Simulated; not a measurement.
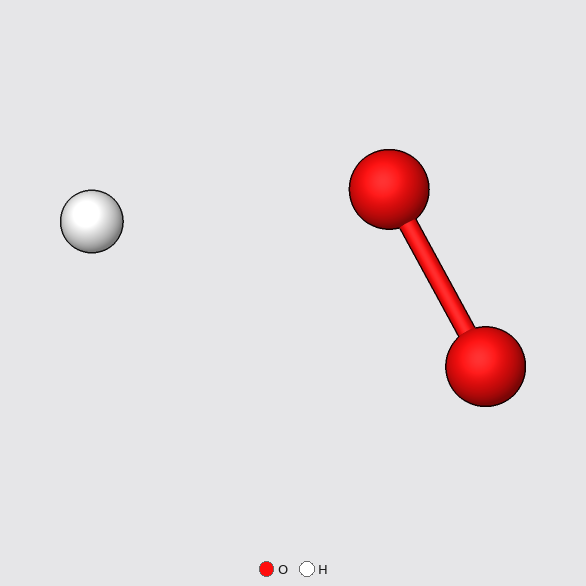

Simulated data, not a measurement (program: the program).

Every bond is drawn as one stick, whatever its order.

Charge 0, doublet. Geometry: a fixed input geometry, not necessarily a minimum.

Identify the structure.

Formula HO₂. Judged by distances it falls into 2 fragments: O2, H. It is an open-shell species.
